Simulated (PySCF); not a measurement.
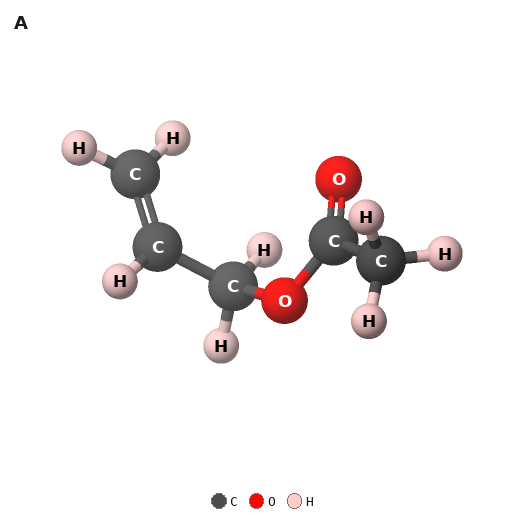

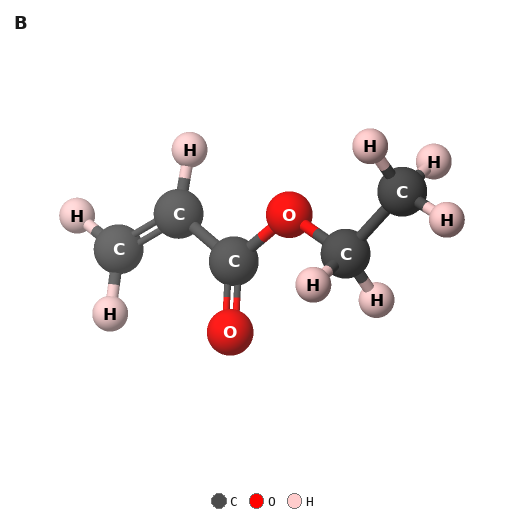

2 stationary structures of one formula. Geometries: PBE0-D3(BJ)/def2-SVP. Electronic energies: PBE0-D3(BJ)/def2-SVP (PySCF 2.14.0), without zero-point energy. No frequency run is at hand to confirm each as a minimum. Each is one conformer, not always the lowest.

How are they related?

They are constitutional isomers of C5H8O2: A `C=CCOC(C)=O`, B `C=CC(=O)OCC`.

Which is lowest in energy, and by how much?

B is lowest; A lies 11.9 kJ/mol above it.

Of two timed runs behind this (PBE0-D3(BJ)/def2-SVP geometry optimisation; inputs of 15 atoms), the shorter took 23 s of wall time and the longer 57 s, on one thread (processor not recorded).
